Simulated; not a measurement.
# Pd(110) / 3 × (3 Pt(110), 3 Pd(110)) / Pd(110): do interface resistances add?, part 2 of 2

Aim: resistance against the number of bilayers, first Pd(110) / 3 × (3 Pt(110), 3 Pd(110)) / Pd(110).

unnamed code; plane-wave DFT, PBE, PAW files; ballistic transport by layer matching (Landauer), zero bias; PAW set soft_1.

So far. Step 2 (With 3 films): The lead's potential steps by 1.2 meV from period to period, small in itself. The program estimates the junction's conductance to 4.8 % from the k-mesh, 8.9 % from the leads' distance from neutral and 5.4 % from their steps. Step 3 (With 4 films, bilayers 4): The conductance of the junction is 1.0e15 S/m², 4.6 % under the 1.0e15 S/m² of the last finished run, within the error estimates, leads' steps apart, of 8.9 and 9.3 %.

## Step 4: With 5 films, bilayers 5

The stack now holds 5 films; the k-mesh follows the cell, and the energies span -0.27 to 0.27 eV.

System of this step: Pd(110) / 5 × (3 Pt(110), 3 Pd(110)) / Pd(110). The cell holds 40 atoms: 25 Pd and 15 Pt. Cell: a = 2.751 Å, b = 3.890 Å, c = 55.523 Å, α = 90.0°, β = 90.0°, γ = 90.0°. It derives from Pd and Pt. Regions: lead, 13 atoms (13 Pd); films, 27 atoms (15 Pt and 12 Pd). The structure is stacked along c, and the current runs across the ab planes.

input.yaml reads:

```yaml
crystal:
  lattice:
    - [2.7505039575, 0.0, 0.0]
    - [0.0, 3.8898, 0.0]
    - [0.0, 0.0, 55.5233958403]
  atoms:
    - { symbol: Pd, position: [0.0, 0.0, 0.0123844368] }
    - { symbol: Pd, position: [0.5, 0.5, 0.0371533105] }
    - { symbol: Pd, position: [0.0, 0.0, 0.0619221842] }
    - { symbol: Pd, position: [0.5, 0.5, 0.0866910579] }
    - { symbol: Pd, position: [0.0, 0.0, 0.1114599316] }
    - { symbol: Pd, position: [0.5, 0.5, 0.1362288053] }
    - { symbol: Pt, position: [0.0, 0.0, 0.1613058474] }
    - { symbol: Pt, position: [0.5, 0.5, 0.1866910579] }
    - { symbol: Pt, position: [0.0, 0.0, 0.2120762684] }
    - { symbol: Pd, position: [0.5, 0.5, 0.2371533105] }
    - { symbol: Pd, position: [0.0, 0.0, 0.2619221842] }
    - { symbol: Pd, position: [0.5, 0.5, 0.2866910579] }
    - { symbol: Pt, position: [0.0, 0.0, 0.3117681] }
    - { symbol: Pt, position: [0.5, 0.5, 0.3371533105] }
    - { symbol: Pt, position: [0.0, 0.0, 0.3625385211] }
    - { symbol: Pd, position: [0.5, 0.5, 0.3876155632] }
    - { symbol: Pd, position: [0.0, 0.0, 0.4123844368] }
    - { symbol: Pd, position: [0.5, 0.5, 0.4371533105] }
    - { symbol: Pt, position: [0.0, 0.0, 0.4622303526] }
    - { symbol: Pt, position: [0.5, 0.5, 0.4876155632] }
    - { symbol: Pt, position: [0.0, 0.0, 0.5130007737] }
    - { symbol: Pd, position: [0.5, 0.5, 0.5380778158] }
    - { symbol: Pd, position: [0.0, 0.0, 0.5628466895] }
    - { symbol: Pd, position: [0.5, 0.5, 0.5876155632] }
    - { symbol: Pt, position: [0.0, 0.0, 0.6126926053] }
    - { symbol: Pt, position: [0.5, 0.5, 0.6380778158] }
    - { symbol: Pt, position: [0.0, 0.0, 0.6634630263] }
    - { symbol: Pd, position: [0.5, 0.5, 0.6885400684] }
    - { symbol: Pd, position: [0.0, 0.0, 0.7133089421] }
    - { symbol: Pd, position: [0.5, 0.5, 0.7380778158] }
    - { symbol: Pt, position: [0.0, 0.0, 0.7631548579] }
    - { symbol: Pt, position: [0.5, 0.5, 0.7885400684] }
    - { symbol: Pt, position: [0.0, 0.0, 0.8139252789] }
    - { symbol: Pd, position: [0.5, 0.5, 0.839002321] }
    - { symbol: Pd, position: [0.0, 0.0, 0.8637711947] }
    - { symbol: Pd, position: [0.5, 0.5, 0.8885400684] }
    - { symbol: Pd, position: [0.0, 0.0, 0.9133089421] }
    - { symbol: Pd, position: [0.5, 0.5, 0.9380778158] }
    - { symbol: Pd, position: [0.0, 0.0, 0.9628466895] }
    - { symbol: Pd, position: [0.5, 0.5, 0.9876155632] }
kpoints:
  mp_grid: { grid: [14, 10, 1] }
hamiltonian:
  xc: pbe
  pseudopotentials: { kind: paw, paw: { folder: soft_1 } }
scf:
  occupations: { method: fermi_dirac, width: 0.1 }
output:
  transmission:
    leads: [[0, 1]]
    kmesh: [26, 18]
    e_range: [-0.27, 0.27]
    de: 0.036
  write_potential: true
  write_density: true
  volumetric_format: npy
```

Launch:

```
> dft run input.yaml --threads 4 --pin off --max-ram 8192MiB --backend cpu --events-out ev --progress --plain --runs-dir out
```

Numbers of over 12 decimals in the logs are rounded to 6 here.

Output:

```text
[...]
Crystal: 40 atoms, lattice volume = 594.040 Å³
Basis set: ecut = 420 eV, 11629 PW (Γ)
Bands: 432, of which v1, the nominal top of the filled ones, is band 360 counted from 1 (359 counted from 0)
Symmetry: 8 space group operations
[...]
k-points: 48 of 140
[...]
--- Transmission ---
  basis      : 93 plane waves across, 108 finite elements along
  points     : 140, standing for a mesh of 26 x 18
[...]
filled         : 31.5 meV over the level at which it is neutral
    channels       : 2.061966e0 a spin
[...]
slowest decay  : 0.0107 /Å at (0.3462, 0.4444)
  junction   : crystal 0 to crystal 0, -0.00 to 52.77 Å
    transmission   : 1.211743e0 a spin
[...]
resistance     : 4.2528e-4 Ω µm² beyond half of each lead's own
[key lines of the parts left out:]
SCF converged after 12 iterations
Free energy (F): -362194.586636 eV
Fermi energy:    21.115883 eV
```

It took 23 min on 4 threads of Arm Neoverse V1, shared host; peak memory 6.8 GiB.

This step gave:

```yaml
free_energy: -362194.5866 eV
energy_at_zero_smearing: -362193.4292 eV
fermi_energy: 21.12 eV
step_of_the_lead_s_potential: 1.2 meV
ballistic_conductance_of_the_lead: 1.62e15 S/m²
estimated_errors_of_the_lead_s_conductance: 0, 3.7, 10.4 % (band edges, k-mesh, distance from neutral)
lead_conductance_per_cell: 2.235 G₀
conductance_of_the_junction: 9.59e14 S/m²
junction_conductance_per_cell: 1.325 G₀
estimated_errors_of_the_junction_s_conductance: 0.3, 7.3, 5, 4.7, 9.7 % (energy step, band edges, k-mesh, leads' steps, distance from neutral)
area_resistance_that_the_stack_adds_contact_term_taken_off_spin_by_spin: 0.4253 fΩ m²
```

Per spin. Transmission, zone mean against energy, zero at the Fermi level:

```tsv
energy (eV)	transmission, zone mean
-0.270	2.39
-0.234	2.34
-0.198	2.23
-0.162	2.01
-0.126	1.86
-0.090	1.74
-0.054	1.54
-0.018	1.36
0.018	1.21
0.054	1.14
0.090	1.06
0.126	1.03
0.162	1.04
0.198	0.961
0.234	0.831
0.270	0.767
```

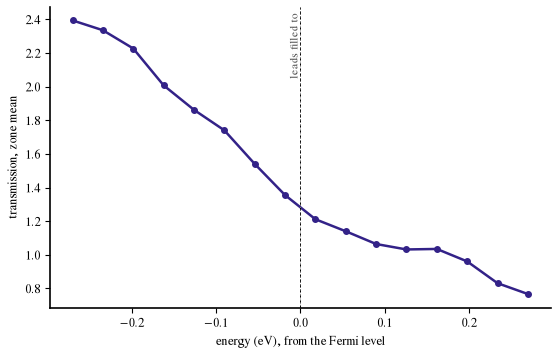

Transmission, zone mean against energy.

The conductance of the junction is 9.6e14 S/m², 3.9 % under the 1.0e15 S/m² of the last finished run, within the error estimates, leads' steps apart, of 9.3 and 9.7 %.

## Step 5: The ladder

Times are for 4 threads of Arm Neoverse V1, shared host. Results by setting:

```tsv
no.	bilayers	area resistance that the stack adds (contact term taken off, spin by spin) (fΩ m²)	conductance of the junction (S/m²)	time	memory (GiB)
1	3	0.3437	1.05e15	21 min	4.9
2	4	0.3872	9.98e14	17 min	6.5
3	5	0.4253	9.59e14	23 min	6.8
```

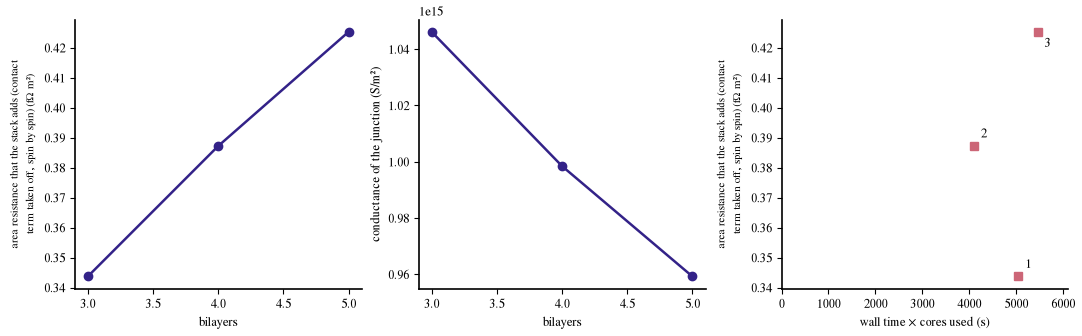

The series as plots; the last panel sets the first result against cost, with the runs numbered as in the table.

## Step 6: With 4 films

This step: plane-wave DFT, PBE, PAW files; ballistic transport by layer matching (Landauer), zero bias; changed: scf.eigensolver.kind = "davidson", hamiltonian.hubbard = {"sites": [{"species": "Pt", "l": "d", "u_eff": 2.0}], "double_counting": "amf"}; PAW set soft_1.

System of this step: Pd(110) / 4 × (3 Pt(110), 3 Pd(110)) / Pd(110). The cell holds 34 atoms: 22 Pd and 12 Pt. Cell: a = 2.751 Å, b = 3.890 Å, c = 47.169 Å, α = 90.0°, β = 90.0°, γ = 90.0°. It derives from Pd and Pt. Regions: lead, 13 atoms (13 Pd); films, 21 atoms (12 Pt and 9 Pd). The structure is stacked along c, and the current runs across the ab planes.

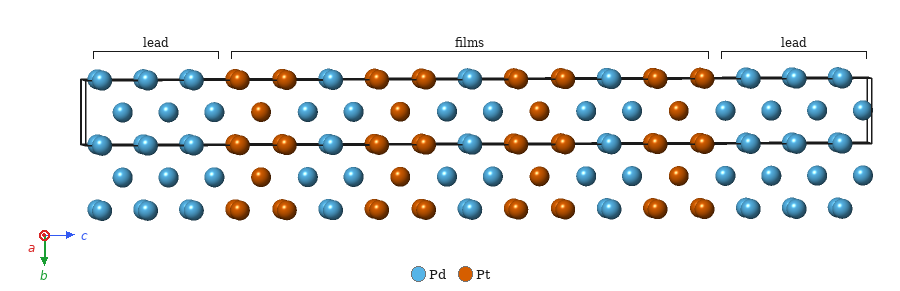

The cell of this step (palladium blue, platinum orange). 1×2×1 cells are drawn. Some periodic images of atoms are drawn too.

input.yaml reads:

```yaml
crystal:
  lattice:
    - [2.7505039575, 0.0, 0.0]
    - [0.0, 3.8898, 0.0]
    - [0.0, 0.0, 47.1692206297]
  atoms:
    - { symbol: Pd, position: [0.0, 0.0, 0.0145778535] }
    - { symbol: Pd, position: [0.5, 0.5, 0.0437335606] }
    - { symbol: Pd, position: [0.0, 0.0, 0.0728892676] }
    - { symbol: Pd, position: [0.5, 0.5, 0.1020449747] }
    - { symbol: Pd, position: [0.0, 0.0, 0.1312006818] }
    - { symbol: Pd, position: [0.5, 0.5, 0.1603563888] }
    - { symbol: Pt, position: [0.0, 0.0, 0.1898748442] }
    - { symbol: Pt, position: [0.5, 0.5, 0.2197560479] }
    - { symbol: Pt, position: [0.0, 0.0, 0.2496372517] }
    - { symbol: Pd, position: [0.5, 0.5, 0.2791557071] }
    - { symbol: Pd, position: [0.0, 0.0, 0.3083114141] }
    - { symbol: Pd, position: [0.5, 0.5, 0.3374671212] }
    - { symbol: Pt, position: [0.0, 0.0, 0.3669855766] }
    - { symbol: Pt, position: [0.5, 0.5, 0.3968667803] }
    - { symbol: Pt, position: [0.0, 0.0, 0.426747984] }
    - { symbol: Pd, position: [0.5, 0.5, 0.4562664394] }
    - { symbol: Pd, position: [0.0, 0.0, 0.4854221465] }
    - { symbol: Pd, position: [0.5, 0.5, 0.5145778535] }
    - { symbol: Pt, position: [0.0, 0.0, 0.5440963089] }
    - { symbol: Pt, position: [0.5, 0.5, 0.5739775127] }
    - { symbol: Pt, position: [0.0, 0.0, 0.6038587164] }
    - { symbol: Pd, position: [0.5, 0.5, 0.6333771718] }
    - { symbol: Pd, position: [0.0, 0.0, 0.6625328788] }
    - { symbol: Pd, position: [0.5, 0.5, 0.6916885859] }
    - { symbol: Pt, position: [0.0, 0.0, 0.7212070413] }
    - { symbol: Pt, position: [0.5, 0.5, 0.751088245] }
    - { symbol: Pt, position: [0.0, 0.0, 0.7809694487] }
    - { symbol: Pd, position: [0.5, 0.5, 0.8104879041] }
    - { symbol: Pd, position: [0.0, 0.0, 0.8396436112] }
    - { symbol: Pd, position: [0.5, 0.5, 0.8687993182] }
    - { symbol: Pd, position: [0.0, 0.0, 0.8979550253] }
    - { symbol: Pd, position: [0.5, 0.5, 0.9271107324] }
    - { symbol: Pd, position: [0.0, 0.0, 0.9562664394] }
    - { symbol: Pd, position: [0.5, 0.5, 0.9854221465] }
kpoints:
  mp_grid: { grid: [14, 10, 1] }
hamiltonian:
  xc: pbe
  hubbard: { sites: [{ species: Pt, l: d, u_eff: 2.0 }], double_counting: amf }
  pseudopotentials: { kind: paw, paw: { folder: soft_1 } }
scf:
  occupations: { method: fermi_dirac, width: 0.1 }
  eigensolver: { kind: davidson }
output:
  transmission:
    leads: [[0, 1]]
    kmesh: [26, 18]
    e_range: [-0.27, 0.27]
    de: 0.036
  write_potential: true
  write_density: true
  volumetric_format: npy
```

Output:

```text
Pd: projections on atomic orbitals take those of the free atom [Ar 3d10] 4s2 4p6 4d10, of charge +0.00 (hamiltonian.pseudopotentials.projection_atoms); the dataset's partial waves leave at most 9.2e-6 of an orbital's norm unspanned inside its sphere
Pt: projections on atomic orbitals take those of the free atom [Kr 4d10 4f14] 5s2 5p6 5d9 6s1, of charge +0.00 (hamiltonian.pseudopotentials.projection_atoms); the dataset's partial waves leave at most 9.1e-5 of an orbital's norm unspanned inside its sphere
Engine: dft, aarch64-unknown-linux-gnu
Pseudopotentials: kind: paw
Pseudopotential: Pd, paw, valence charge 18, recommended cutoff 420 eV (normal), soft_1/Pd.paw
Pseudopotential: Pt, paw, valence charge 18, recommended cutoff 420 eV (normal), soft_1/Pt.paw
Functional definition: PBE
  parameter kappa = 0.804
  parameter beta = 0.066725
  exchange = pbe_x(kappa = kappa, mu = beta*pi^2/3)
  correlation = pbe_c(beta = beta)
davidson cushion auto → off  (block headroom 62 ≥ Hubbard manifold empty extent 6; pin scf.eigensolver.cushion to override)
Crystal: 34 atoms, lattice volume = 504.659 Å³
Basis set: ecut = 420 eV, 9861 PW (Γ)
Bands: 368, of which v1, the nominal top of the filled ones, is band 306 counted from 1 (305 counted from 0)
Symmetry: 8 space group operations
Space group: Pmmm (ITA 47), of the structure as read, at distance tolerance 8.0e-5 Å
k-points: 48 of 140
Non-local potential: Pd, projectors of the file, l = 0: 2, l = 1: 2, l = 2: 2, l = 3: 1
Non-local potential: Pt, projectors of the file, l = 0: 3, l = 1: 2, l = 2: 2, l = 3: 1
PAW form: soft (Blöchl's): semilocal exchange-correlation on the pseudo side does not see the compensation charge
PAW one-centre angular grid: Pd, 590 points (default); XC on 64 Gauss nodes
PAW one-centre angular grid: Pt, 590 points (default); XC on 64 Gauss nodes
Initial density: superposition of atomic densities (chi_scale 0.1, normalization cell, long waves of neutral atoms (reshape's long-wave potential 8.72 eV rms, cloud 2.75 Å wide))
Initial wavefunctions: pseudopotential atomic-orbital guess
Functional: x = pbe(κ = 0.804, μ = 0.219515), c = pbe(β = 0.066725)
SCF iter   1: F=—  HF=-303732.608187 eV  |F-HF|=—  |Δ(HF+E_count)|=         —  Δρ=1.70e-1  dr2=3.38e3  ethr=1.00e-1  ⟨swp⟩=5.4  Hψ=51788  notcnv=0
preconditioner: auto → Kerker (q_TF=auto, 2.817 Å⁻¹)  [metal: Δε(μ)=0.000 eV  Ē_g=8.595 eV  σ=0.100 eV  W_gap=0.00  n_scr=182 (ndim 8)  ℏωp=30.5 eV  f_vac=0.000  D(μ)=44.47/eV (n_scr^D=544)]
SCF iter   2: F=—  HF=-303713.835966 eV  |F-HF|=—  |Δ(HF+E_count)|=    1.88e1  Δρ=1.17e-1  dr2=2.13e3  ethr=1.00e-1  ⟨swp⟩=2.7  Hψ=35385  notcnv=0  defer=1
iter 3 solved again at ethr=7.47e-3 eV; its pass at ethr=1.00e-1 eV (dr2=4.57e1 eV) is discarded
[...]
SCF iter  13: F=—  HF=-303701.691915 eV  |F-HF|=—  |Δ(HF+E_count)|=   1.48e-5  Δρ=1.60e-4  dr2=2.03e-3  ethr=5.49e-7  ⟨swp⟩=2.5  Hψ=33034  notcnv=0  defer=23
[...]
SCF iter  18: F=—  HF=-303701.690974 eV  |F-HF|=—  |Δ(HF+E_count)|=   5.73e-8  Δρ=6.99e-6  dr2=8.99e-7  ethr=3.29e-9  ⟨swp⟩=2.4  Hψ=33287  notcnv=0  defer=19
SCF iter  19: F=—  HF=-303701.690974 eV  |F-HF|=—  |Δ(HF+E_count)|=   1.04e-8  Δρ=4.29e-6  dr2=1.84e-6  ethr=1.47e-10  ⟨swp⟩=2.5  Hψ=33304  notcnv=0  defer=18
SCF iter  20: F=—  HF=-303701.690974 eV  |F-HF|=—  |Δ(HF+E_count)|=   5.94e-9  Δρ=2.50e-6  dr2=9.14e-7  ethr=1.47e-10  ⟨swp⟩=2.4  Hψ=33287  notcnv=0  defer=17
SCF iter  21: F=—  HF=-303701.690974 eV  |F-HF|=—  |Δ(HF+E_count)|=  5.82e-11  Δρ=1.81e-6  dr2=1.29e-7  ethr=1.47e-10  ⟨swp⟩=2.4  Hψ=33296  notcnv=0  defer=15
SCF iter  22: F=-303701.690974 eV  HF=-303701.690974 eV  |F-HF|=9.09e-8  |Δ(HF+E_count)|=   1.16e-9  Δρ=1.05e-6  dr2=9.40e-8  ethr=2.11e-11  ⟨swp⟩=2.4  Hψ=33285  notcnv=0  defer=14
the search or the solves at the SCF's close seem to have found levels that the self-consistency loop had missed (the run counts 1). By its estimate they hold under 1e-12 electrons; where the run keeps them, the occupations were computed again with them
SCF 1 converged in 22 iterations: F = -303701.690974 eV  dr2 = 9.40e-8
[...]
SCF converged after 22 iterations
Free energy (F): -303701.690974 eV
Harris-Foulkes:  -303701.690974 eV  (|F-HF|=9.09e-8)
Internal energy: -303699.746485 eV  (E = F + TS)
E sigma→0 (E₀):  -303700.718729 eV
Entropy (-TS):   -1.944490 eV (-57.191 meV/atom)
Fermi energy:    21.038340 eV
--- Per-component energies (eV) ---
  E_band       = -4586.967724
  E_kinetic    = 17038.294102
  E_local      = -57563.256480  (includes V_loc(G=0)·N_el)
  E_nonlocal   = 10599.459168
  E_hartree    = 22825.793195
  E_xc         = -5842.823205
  E_vxc        = -7121.105290  (∫ρ·V_xc dr)
  E_hubbard    = -0.191898  (on-site DFT+U / exact-exchange correction)
  E_vhub       = -0.383795  (the Hubbard potential's part of the band-sum identity)
  E_paw        = -197642.619346  (= ΣΔE_a)
  E_vpaw       = -13191.585307  (= ΣTr[D̂ρ^β])
  E_aug_tail   = 0.019422  (compensation charges beyond the density's cutoff)
  E_ewald      = -93114.421443
  E_smearing   = -1.944490  (= −TS)
  E_closure    = -0.000000  (closes the sum)
  Σ components = -303701.690974   (vs F -303701.690974, Δ=0.00e0)
DFT+U double counting: amf (around mean field; hamiltonian.hubbard.double_counting)
--- Band table (eV; the first three rows and the last of 48) ---
  k-point 0: bands = [... 302 lower, 20.8756, 20.8772, 20.8912, 20.9157, 20.9175, 20.9299, 20.9513, 21.0137, ... 58 higher]
  k-point 1: bands = [... 302 lower, 20.8285, 20.8293, 20.8505, 20.8561, 20.8697, 20.9003, 20.9178, 20.9869, ... 58 higher]
  k-point 2: bands = [... 302 lower, 20.6837, 20.7000, 20.7803, 20.7862, 20.8562, 20.8796, 20.9083, 20.9931, ... 58 higher]
  k-point 47: bands = [... 302 lower, 21.2997, 21.3317, 21.4407, 21.4665, 21.5247, 21.5421, 22.0999, 22.1793, ... 58 higher]
Occupation matrices written to <dir>
Error: transmission: the Hubbard projectors reach 9.8 Å along the current, further than the layers of crystal 0 that repeat its middle period. If it is a lead, lay that much of it and a period more on either side. If it is a film or a barrier, name the leads in `output.transmission.leads`
```

The job ended after 13 min (4 threads; peak memory 6.7 GiB).

The run ended with an error after its SCF cycle had converged; no result of it is taken.

The program's message: “Error: transmission: the Hubbard projectors reach 9.8 Å along the current, further than the layers of crystal 0 that repeat its middle period. If it is a lead, lay that much of it and a period more on …”

## Step 7: Outcome

| Property | Result |
| --- | --- |
| area resistance, 3 films | 0.344 fΩ m² |
| area resistance, 4 films | 0.387 fΩ m² |
| area resistance, 5 films | 0.425 fΩ m² |

**Reading.** The stack adds 0.34 fΩ m² with 3 films and 0.43 fΩ m² with 5. From 4 films on no step exceeds the two runs' error estimates together, so further interfaces add little that these runs resolve. Atoms sit on ideal sites and aren't relaxed. Spin-orbit coupling is left out, which matters for Pt. The program's error estimate for the conductance, leads' steps apart, is near 9.7 %. Pt(110) is compressed by 0.82 % in plane to fit Pd(110), at its own atomic volume.

[Logs are printed without paths, hosts, clocks, repeated set-up lines and the standing remarks that a program may print on its own settings, such as how far it seeks lower states.]

[Hosts, paths, dates, database ids (printed as entryN), source tags and the programs' standing remarks are cut or masked in the printed files.]
